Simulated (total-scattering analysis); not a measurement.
# Pair distribution function of amorphous Zr

The sample is amorphous Zr at 300 K, 500 atoms in a periodic box. The method: classical molecular dynamics, EAM Zr potential (Mendelev and Ackland, Philos. Mag. Lett. 87, 349 (2007)). The density is 6.42 g/cm³. All curves are averages over 8.0 ps. How it was made: 500 atoms placed at random at 6.06 g/cm³, melted at 2870 K for 8 ps, cooled at 20 K/ps. So fast a quench leaves no time for crystals.

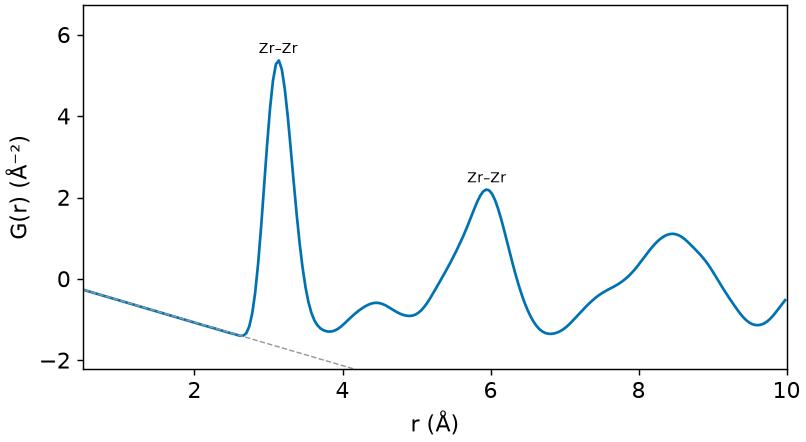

The first peak marks the nearest neighbours, whose g(r) is highest at 3.11 Å; up to the first minimum of g(r), at 3.80 Å, there are 11.0 of them. g(r) is still 0.4 there, so the count depends on where the shell is taken to end. Further peaks are lower, because the order fades with distance. At small r no two atoms meet, and G(r) follows −4πρ₀r (dashed) with ρ₀ = 0.0424 atoms per Å³. Measured curves are checked by that slope. The curve includes the broadening of a measurement up to Q = 22 Å⁻¹ with a Lorch window.

Unless a measurement is named, the values are calculated.

The run (LAMMPS, dynamics of 75826 steps in all, Zr, 500 atoms) took 62 s on 1 thread of Arm Neoverse V2, shared host.
